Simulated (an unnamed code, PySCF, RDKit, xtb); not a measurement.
# Solving B2NCl, step by step, part 2 of 2

Given the formula B2NCl and nothing else, which arrangement of the atoms is the most stable in the gas at 298.15 K, and what are its properties?

xtb, the unnamed code and PySCF; isolated molecules. The steps go on from the part before.

### 13 Frequencies after a tight-binding relaxation (GFN2-xTB)

The input, start.xyz:

```xyz
4
c630a
B      0.000000     0.000000    -2.072783
B      0.000000     0.000000     0.557381
Cl     0.000000     0.000000     2.223720
N      0.000000     0.000000    -0.708317
```

The run is started by

```sh
xtb start.xyz --gfn 2 --ohess tight
```

Standard output, shortened:

```text
* xtb version 6.7.1
[...]
          :  # basis functions                  22          :
[...]
          :  # electrons                        18          :
[...]
          :  Hamiltonian                  GFN2-xTB          :
[...]
          :  net charge                          0          :
          :  unpaired electrons                  0          :
[...]
   *** convergence criteria satisfied after 19 iterations ***
[...]
   *** GEOMETRY OPTIMIZATION CONVERGED AFTER 6 ITERATIONS ***
[...]
   *** convergence criteria satisfied after 3 iterations ***
[...]
         ::                     SUMMARY                     ::
         :::::::::::::::::::::::::::::::::::::::::::::::::::::
         :: total energy              -9.890629810804 Eh    ::
         :: gradient norm              0.000056826051 Eh/a0 ::
         :: HOMO-LUMO gap              1.392624499282 eV    ::
         ::.................................................::
         :: SCC energy                -9.992982543793 Eh    ::
         :: -> isotropic ES            0.038774683952 Eh    ::
         :: -> anisotropic ES         -0.001499561905 Eh    ::
         :: -> anisotropic XC         -0.001796813728 Eh    ::
         :: -> dispersion             -0.002344840753 Eh    ::
         :: repulsion energy           0.102352732989 Eh    ::
         :: add. restraining           0.000000000000 Eh    ::
         :: total charge              -0.000000000004 e     ::
         :::::::::::::::::::::::::::::::::::::::::::::::::::::
[...]
         9        2.0000           -0.2907494              -7.9117 (HOMO)
        10                         -0.2395717              -6.5191 (LUMO)
[...]
     #   Z          covCN         q      C6AA      α(0)
     1   5 B        0.843     0.075    63.402    16.752
     2   5 B        1.668     0.383    33.626    12.220
     3  17 Cl       0.826    -0.147   103.649    15.575
Molecule has the following symmetry elements: (Cinf) (sigma)
It seems to be the Cinfv point group
     4   7 N        1.683    -0.311    28.745     7.921
[...]
          | TOTAL ENERGY               -9.890629810816 Eh   |
          | TOTAL ENTHALPY             -9.873764181409 Eh   |
          | TOTAL FREE ENERGY          -9.904785740701 Eh   |
          | GRADIENT NORM               0.000055204801 Eh/α |
[...]
```

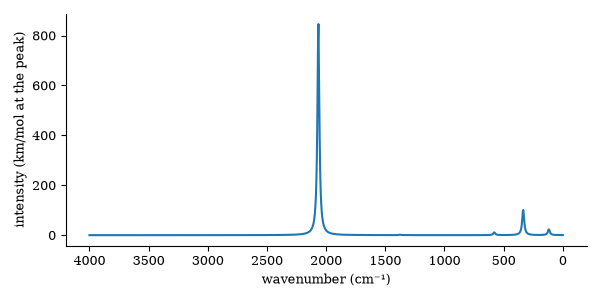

Harmonic infrared spectrum, unscaled, lines broadened by 10 cm⁻¹.

### 14 Electronic excitations (TD-B3LYP/def2-SVPD)

An in-house driver calls PySCF's response routines at TD-B3LYP/def2-SVPD; it has no typed input.

Standard output:

```text
coarse grid: 4864 points
cycle   1  E = -564.3212053342  dE =  5.099e-01  |g| = 5.102e-01  |ddm| = 8.166e+00
cycle   2  E = -564.0748330171  dE =  2.464e-01  |g| = 1.112e+00  |ddm| = 4.052e+00
cycle   3  E = -564.3830125275  dE = -3.082e-01  |g| = 6.258e-02  |ddm| = 2.089e+00
cycle   4  E = -564.3839868187  dE = -9.743e-04  |g| = 3.559e-02  |ddm| = 2.083e-01
cycle   5  E = -564.3843901384  dE = -4.033e-04  |g| = 7.129e-03  |ddm| = 1.141e-01
cycle   6  E = -564.3844038383  dE = -1.370e-05  |g| = 2.067e-03  |ddm| = 1.540e-02
cycle   7  E = -564.3844049832  dE = -1.145e-06  |g| = 3.250e-04  |ddm| = 4.874e-03
final grid: 45160 points
cycle   8  E = -564.4470284109  dE = -1.292e-05  |g| = 1.479e-03  |ddm| = 1.407e-01
cycle   9  E = -564.4470280289  dE =  3.820e-07  |g| = 1.935e-03  |ddm| = 1.493e-02
cycle  10  E = -564.4470289211  dE = -8.922e-07  |g| = 3.967e-04  |ddm| = 4.547e-03
cycle  11  E = -564.4470289535  dE = -3.240e-08  |g| = 1.357e-04  |ddm| = 7.237e-04
cycle  12  E = -564.4470289589  dE = -5.386e-09  |g| = 5.786e-05  |ddm| = 3.045e-04
cycle  13  E = -564.4470289598  dE = -9.244e-10  |g| = 7.378e-06  |ddm| = 1.244e-04
converged SCF energy = -564.4470289598

Static polarisability (au): isotropic 55.449, principal 42.273 42.273 81.801

Singlet excitations
state   eV       nm        f      main configurations
  1   3.1307    396.0   0.01776   H->L 0.99
  2   3.1307    396.0   0.01776   H->L+1 0.99
  3   4.4259    280.1   0.02417   H->L+2 0.99
  4   6.2487    198.4   0.00000   H-1->L+1 0.50, H-2->L 0.50
  5   6.2743    197.6   0.00292   H->L+3 0.98
  6   6.2988    196.8   0.00000   H-2->L 0.49, H-1->L+1 0.49
  7   6.2988    196.8   0.00000   H-2->L+1 0.49, H-1->L 0.49
  8   6.4350    192.7   0.12415   H->L+4 0.99

Triplet excitations (Tamm-Dancoff, eV): 1.8396 1.8396 4.2795
```

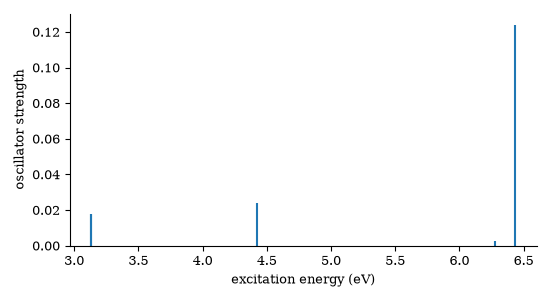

Vertical excitations as sticks.

The roots found:

```csv
excited state,energy (eV),strength
1,3.131,0.0178
2,3.131,0.0178
3,4.426,0.0242
4,6.249,0.0000
5,6.274,0.0029
6,6.299,0.0000
7,6.299,0.0000
8,6.435,0.1241
```

### 15 NMR shieldings (GIAO PBE0/pcSseg-1)

An in-house driver calls PySCF's response routines at GIAO PBE0/pcSseg-1; it has no typed input.

Standard output:

```text
coarse grid: 4864 points
cycle   1  E = -564.2423633418  dE =  5.404e-01  |g| = 4.764e-01  |ddm| = 1.945e+00
cycle   2  E = -564.0788496495  dE =  1.635e-01  |g| = 9.524e-01  |ddm| = 8.447e-01
cycle   3  E = -564.2969218821  dE = -2.181e-01  |g| = 4.336e-02  |ddm| = 5.867e-01
cycle   4  E = -564.2973768904  dE = -4.550e-04  |g| = 2.447e-02  |ddm| = 6.201e-02
cycle   5  E = -564.2975445171  dE = -1.676e-04  |g| = 3.335e-03  |ddm| = 2.818e-02
cycle   6  E = -564.2975465133  dE = -1.996e-06  |g| = 2.121e-03  |ddm| = 5.429e-03
final grid: 45160 points
cycle   7  E = -564.3164034663  dE = -1.502e-05  |g| = 4.104e-03  |ddm| = 1.301e-02
cycle   8  E = -564.3164004210  dE =  3.045e-06  |g| = 5.130e-03  |ddm| = 6.232e-03
cycle   9  E = -564.3164074720  dE = -7.051e-06  |g| = 6.472e-04  |ddm| = 4.052e-03
cycle  10  E = -564.3164075283  dE = -5.627e-08  |g| = 2.492e-04  |ddm| = 5.645e-04
cycle  11  E = -564.3164075435  dE = -1.518e-08  |g| = 5.740e-05  |ddm| = 1.908e-04
cycle  12  E = -564.3164075442  dE = -7.510e-10  |g| = 1.041e-05  |ddm| = 4.641e-05
converged SCF energy = -564.3164075442

GIAO shielding tensors (ppm)
atom      isotropic    diamagn.    paramagn.     s11        s22        s33       span
  0 B       -0.297     199.046    -199.343   -106.665   -106.665    212.440    319.106
  1 B      102.127     207.678    -105.551     40.106     40.106    226.170    186.065
  2 Cl     983.878    1148.108    -164.229    899.994    899.995   1151.646    251.652
  3 N       94.118     321.294    -227.176    -34.739    -34.739    351.831    386.571
```

Isotropic shieldings, averaged over atoms that the bond graph makes equivalent (absolute, not shifts):

```csv
atoms,shielding (ppm)
B1,-0.3
B2,102.1
Cl3,983.9
N4,94.1
```

### 16 The cation at the same geometry (PBE0/def2-TZVPD)

The input, input.yaml:

```yaml
crystal:
  periodic: [false, false, false]
  atoms:
    - symbol: B
      position_ang: [0.000000, 0.000000, -2.072783]
    - symbol: B
      position_ang: [0.000000, 0.000000, 0.557381]
    - symbol: Cl
      position_ang: [0.000000, 0.000000, 2.223720]
    - symbol: "N"
      position_ang: [0.000000, 0.000000, -0.708317]
basis:
  gaussian: {orbitals: def2-TZVPD}
total_charge: 1
magnetization: {spin_polarized: true, initial_magnetization: 1}
hamiltonian: {xc: pbe0}
```

The run is started by

```sh
dft run input.yaml --threads 2 --pin off --max-ram 4350MiB --events-out events.jsonl --progress --plain --runs-dir runs
```

Standard output:

```text
Warning: RAYON_NUM_THREADS=2 ignored (pool sized by the plan → 2); use --threads N
Functional definition: PBE0
  name "PBE0"
  parameter a = 0.25
  parameter kappa = 0.804
  parameter beta = 0.06672455060314922
  exchange = (1 - a)*pbe_x(kappa = kappa, mu = beta*pi^2/3) + a*exact_x
  correlation = pbe_c(beta = beta)
817 factors; their error is unknown
mean field evaluation 1: about -15334.6478 eV, gradient 6.2e1 eV
mean field evaluation 2: about -15268.4568 eV, gradient 1.1e2 eV
mean field evaluation 4: about -15348.8951 eV, gradient 1.3e1 eV
mean field evaluation 8: about -15349.6972 eV, gradient 7.3e-2 eV
mean field evaluation 16: about -15349.7349 eV, gradient 3.8e-5 eV
mean field -15349.73494116 eV, -564.0923546636 hartree, gradient 3.9e-5 eV, S^2 0.761732; 0 other end points of the search recorded, 0 dependent functions left out
reference -15349.73498273 eV, -564.0923561912 hartree; 17, 16 occupied and 140, 141 virtual orbitals, 817 factors
Total energy: -15349.73498273 eV, -564.0923561912 hartree
```

It took 2.5 s on 2 threads of Intel Xeon 6975P-C (Granite Rapids), shared host.

Difference from the parent: 8.34 eV.

### 17 The anion at the same geometry (PBE0/def2-TZVPD)

The input, input.yaml:

```yaml
crystal:
  periodic: [false, false, false]
  atoms:
    - {symbol: B, position_ang: [0.000000, 0.000000, -2.072783]}
    - {symbol: B, position_ang: [0.000000, 0.000000, 0.557381]}
    - {symbol: Cl, position_ang: [0.000000, 0.000000, 2.223720]}
    - {symbol: N, position_ang: [0.000000, 0.000000, -0.708317]}
basis:
  gaussian:
    orbitals: def2-TZVPD
total_charge: -1
magnetization:
  spin_polarized: true
  initial_magnetization: 1
hamiltonian:
  xc: {name: PBE0}
scf:
  lower_state_search: off
```

The run is started by

```sh
dft run input.yaml --threads 2 --pin off --max-ram 4350MiB --events-out events.jsonl --progress --plain --runs-dir runs
```

Standard output, shortened:

```text
Warning: RAYON_NUM_THREADS=2 ignored (pool sized by the plan → 2); use --threads N
Functional definition: PBE0
  name "PBE0"
[...]
817 factors; their error is unknown
[...]
mean field -15358.04433090 eV, -564.3977191044 hartree, gradient 3.3e-6 eV, S^2 0.764951; 0 other end points of the search recorded, 0 dependent functions left out
reference -15358.04436613 eV, -564.3977203988 hartree; 18, 17 occupied and 139, 140 virtual orbitals, 817 factors
Total energy: -15358.04436613 eV, -564.3977203988 hartree
Checks for a lower state left out: stability, starts, cluster_reference, orbital_swaps, neighbouring_geometries, increment
```

Wall time 2.2 s (2 threads of Intel Xeon 6975P-C (Granite Rapids), shared host).

Parent less the species with the added electron: -0.03 eV. The extra electron isn't bound at this geometry, so the number measures the basis, not the molecule.

### 18 The triplet at the same geometry (PBE0/def2-TZVPD)

Changes to input.yaml since step 17:

```diff
@@ -10,9 +10,6 @@
     orbitals: def2-TZVPD
-total_charge: -1
+hamiltonian:
+  xc: pbe0
 magnetization:
   spin_polarized: true
-  initial_magnetization: 1
-hamiltonian:
-  xc: {name: PBE0}
-scf:
-  lower_state_search: off
+  initial_magnetization: 2
```

The run is started by

```sh
dft run input.yaml --threads 2 --pin off --max-ram 4350MiB --events-out events.jsonl --progress --plain --runs-dir runs
```

Standard output:

```text
Warning: RAYON_NUM_THREADS=2 ignored (pool sized by the plan → 2); use --threads N
Functional definition: PBE0
  name "PBE0"
  parameter a = 0.25
  parameter kappa = 0.804
  parameter beta = 0.06672455060314922
  exchange = (1 - a)*pbe_x(kappa = kappa, mu = beta*pi^2/3) + a*exact_x
  correlation = pbe_c(beta = beta)
817 factors; their error is unknown
mean field evaluation 1: about -15347.3130 eV, gradient 4.6e1 eV
mean field evaluation 2: about -15321.6125 eV, gradient 8.1e1 eV
mean field evaluation 4: about -15355.9362 eV, gradient 6.3e0 eV
mean field evaluation 8: about -15356.1725 eV, gradient 1.2e-1 eV
mean field evaluation 16: about -15356.2094 eV, gradient 7.2e-5 eV
mean field -15356.20942954 eV, -564.3302877229 hartree, gradient 7.4e-5 eV, S^2 2.020849; 0 other end points of the search recorded, 0 dependent functions left out
reference -15356.20947266 eV, -564.3302893076 hartree; 18, 16 occupied and 139, 141 virtual orbitals, 817 factors
Total energy: -15356.20947266 eV, -564.3302893076 hartree
```

Wall time 2.7 s (2 threads of Intel Xeon 6975P-C (Granite Rapids), shared host).

It lies 1.86 eV above the singlet.

### 19 Stability of the closed-shell solution (PBE0/def2-SVP)

The input, calc.py:

```python
# [B]/N=B/Cl
from pyscf import gto, dft

mol = gto.Mole()
mol.atom = [
    ('B', (0.000000, 0.000000, -2.072783)),
    ('B', (0.000000, 0.000000, 0.557381)),
    ('Cl', (0.000000, 0.000000, 2.223720)),
    ('N', (0.000000, 0.000000, -0.708317)),
]
mol.max_memory = 3100
mol.verbose = 3
mol.basis = 'def2-svp'
mol.spin = 0
mol.build()

mf = dft.RKS(mol, xc='pbe0')
mf = mf.density_fit(auxbasis='def2-universal-jkfit')
mf.max_cycle = 100
mf.grids.level = 3
mf.kernel()
if not mf.converged:
    mf = mf.newton().run(mf.mo_coeff, mf.mo_occ)

etot = mf.e_tot
print(f'total energy: {etot:.8f} hartree')
mo_i, mo_e, stable_i, stable_e = mf.stability(internal=True, external=True, return_status=True)
print('stable: internal', stable_i, 'external', stable_e)
```

The run is started by

```sh
OMP_NUM_THREADS=2 python calc.py
```

Standard output:

```text
converged SCF energy = -564.12736831828
total energy: -564.12736832 hartree
<class 'pyscf.df.df_jk.DFRKS'> wavefunction is stable in the internal stability analysis
<class 'pyscf.df.df_jk.DFRKS'> wavefunction is stable in the real -> complex stability analysis
<class 'pyscf.df.df_jk.DFRKS'> wavefunction is stable in the RHF/RKS -> UHF/UKS stability analysis
stable: internal True external True
```

### 20 Outcome

The summary covers parts 1 to 2.

```
                                                    quantity                                                                   value
                                      lowest structure found                                                [B]/N=B/Cl, singlet, C∞v
                                               next finalist                          [B]/N=B/Cl, triplet, 40.8 kcal/mol higher in G
                   share at equilibrium, among the finalists                                                                 100.0 %
                                                      funnel  14 starts, 5 minima at GFN2-xTB, 6 screening runs, 3 relaxed, 2 ranked
harmonic wavenumbers, lowest and highest (PBE0-D4/def2-TZVP)                                                        85 and 2007 cm⁻¹
                         rotational constants, same geometry                                                            0.08721 cm⁻¹
                             dipole moment (PBE0/def2-TZVPD)                                                                  5.54 D
                               HOMO energy (PBE0/def2-TZVPD)                                                                -6.22 eV
                               LUMO energy (PBE0/def2-TZVPD)                                                                -1.80 eV
                             HOMO–LUMO gap (PBE0/def2-TZVPD)                                                                 4.42 eV
                      lowest excitation (TD-B3LYP/def2-SVPD)                                                     3.13 eV (f = 0.018)
         lowest triplet excitation, same level, Tamm-Dancoff                                                                 1.84 eV
                                  vertical ionisation energy                                                                 8.34 eV
                                  vertical electron affinity                      -0.03 eV (unbound: the value depends on the basis)
                               vertical triplet less singlet                                                                +1.86 eV
```

What this shows: The lowest structure found is `[B]/N=B/Cl`. The margin of 40.8 kcal/mol over the next finalist is beyond the usual error of the last level; it says nothing of structures that weren't ranked. HF/STO-3G, r2SCAN-D4/def2-SVP, PBE0-D4/def2-TZVP, HF/def2-TZVPP and MP2/def2-TZVPP already put its bonding pattern lowest among the structures in one piece. The search is not exhaustive (a finite list of starts, one conformer a finalist), so a lower isomer can't be ruled out.
